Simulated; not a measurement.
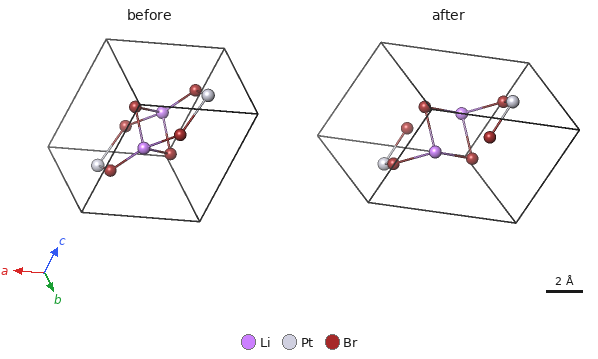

The structure of solid LiPtBr3 (built on the CoNiO3-2 type type) before (left) and after (right) a relaxation, at one scale.

Style: ball-and-stick. Shown: the cell of the calculation, from a free direction.

Theory: DFT, PBEsol, plane waves, PAW. Settings: plane-wave cutoff 420 eV; k-point mesh 4 × 4 × 4; occupations fermi dirac; smearing width 0.03 eV; no spin polarisation; cell and atoms relaxed; force threshold 0.01 eV/Å; at most 120 steps.

What changed between the two?

The run was cut off at its time limit before the relaxation converged, so the last structure is only a point on the way. After 26 accepted moves (29 points after the start) the energy has fallen by 394 meV per atom. The largest force component goes from 1 to 0.058 eV/Å. The pressure goes from −6.48 to 0.12 GPa. The line search rejected the trial steps at points 10, 23 of the run. At 1 point the geometry stayed and the basis and grid were re-selected for the new cell (energy shift of 3.8 meV per atom at most each time). The largest moves relative to the cell, 0.42 Å, are those of Br atoms. By element the largest moves are Br 0.42 Å, Li 0.42 Å, Pt 0.33 Å. Cell: a 6.843 → 8.537 Å (+24.8 %), b 6.844 → 6.831 Å (−0.2 %), c 7.471 → 6.802 Å (−9.0 %), α 90.4° → 86.7°, β 116.8° → 118.3°, γ 119.3° → 128.1°. Volume −0.7 %. Some distances before and after: Br–Li 2.657 → 3.569 Å, Br–Pt 2.819 → 3.667 Å, Br–Br 4.110 → 3.268 Å, Br–Pt 3.000 → 3.604 Å. Bonds break, among them: Br–Li (2.66 → 3.57 Å), Br–Li (2.67 → 3.57 Å), Br–Pt (2.82 → 3.67 Å). Bond angles that change, for instance: Br–Li–Br 86.7° → 115.6°, Br–Li–Br 85.4° → 108.5°, Br–Li–Br 85.8° → 108.5°. Within 0.06 Å the space group is P-1 at the start and P-1 at the end; at a tighter tolerance small leftover displacements or strains of the cell lower it.

Cost: the PBEsol relaxation behind this (10 atoms in its input) was stopped at its time limit after 5.7 min of wall time on 4 threads of Arm Neoverse V1, with a peak memory of 0.92 GiB. The command was `dft run input.yaml --threads 4 --pin off --max-ram 4608MiB --backend cpu --events-out ev --progress --plain --runs-dir out`. The host was shared with other jobs. The program was a development build.
